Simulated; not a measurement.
# How the lattice of Bi takes up heat

A single layer of Bi with a hexagonal cell, 1.7 Å from its lowest to its highest nuclei, with a = 4.206 Å in the plane. The phonons behind the curve were computed with LDA by density-functional perturbation theory on 3 × 3 × 1 wavevectors.

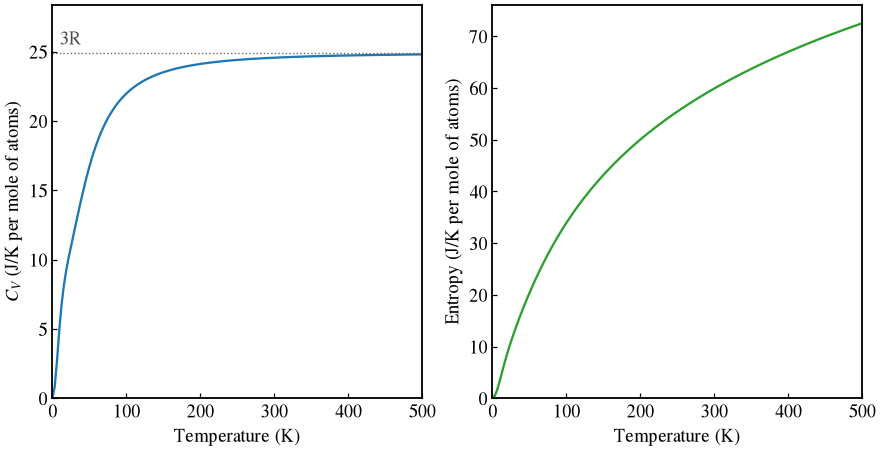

At 300 K the heat capacity is 24.5 J/K per mole of atoms, 98 % of the classical 3R = 24.9. Half of 3R is reached at 31 K and 90 % at 110 K. The highest phonon frequency is 148 cm⁻¹, which corresponds to 213 K: far below that temperature the stiffest modes are hardly excited. The vibrational entropy at 300 K is 60.3 J/K per mole of atoms. The calculation is harmonic and at constant volume, so a measured heat capacity at constant pressure lies somewhat higher at high temperature.

Cost of the run (DFPT phonons, LDA, Bi, 2 atoms, k-mesh 9×9×1, cutoff 420 eV, q-mesh 3×3×1): 53 s of wall time on 8 threads of Arm Neoverse V2, shared host.
